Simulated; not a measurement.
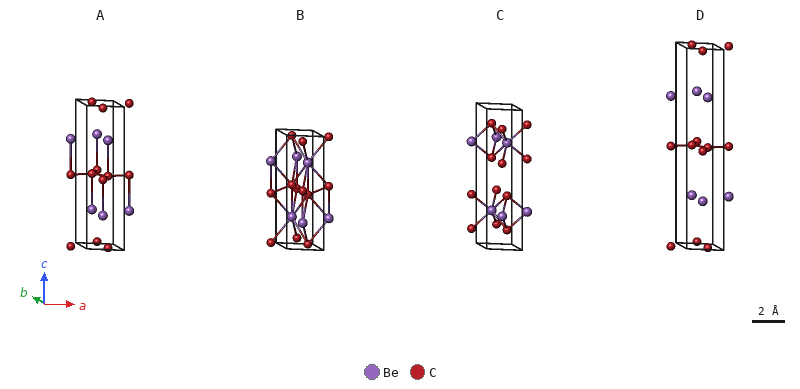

4 geometries from one relaxation of crystalline BeC₂ (built on the 2H molybdenite_194 type) (coarse preliminary run), in shuffled order. Style: ball-and-stick. Shown: the cell of the calculation, slightly off an axis.

Case: 2H molybdenite type (P6_3/mmc, No. 194).

Method: DFT r2SCAN, scalar-relativistic, plane waves, PAW. Set-up: plane-wave cutoff 500 eV; k-point mesh 12 × 12 × 2; occupations gaussian; smearing width 0.1 eV; no spin polarisation; cell and atoms relaxed; force threshold 0.04 eV/Å; at most 70 steps.

Put them in the order of the run, from the start to the converged end.

Answer. C, B, A, D. They are steps 0, 9, 16, 28, at +2662 meV per atom, +392 meV per atom, +118 meV per atom relative to the last. The energy falls by 2662 meV per atom in 26 accepted moves (28 points after the start). Largest force component: 2.5 eV/Å at the start, 0.0053 eV/Å at the end. Pressure: 37.67 GPa at the start and 0.25 GPa at the end. The SCF was repeated twice at an unchanged geometry on a basis and grid sized afresh for the cell, which shifted the energy by 9.9 meV per atom at most. The largest moves relative to the cell, 1.66 Å, are those of C atoms. Be stays in place. Cell: a = b 2.331 → 2.422 Å (+3.9 %), c 9.068 → 12.990 Å (+43.2 %). Volume +54.6 %. Among the contacts that change: Be–C 1.745 → 3.535 Å, C–C 2.676 → 1.398 Å. New near contacts form: C–C (2.68 → 1.40 Å). Near contacts open: Be–C (1.75 → 3.54 Å). The space group stays P6_3/mmc (No. 194). The run took 2.7 min on 1 thread of Arm Neoverse V1, with other jobs on the host, peak memory 0.47 GiB.
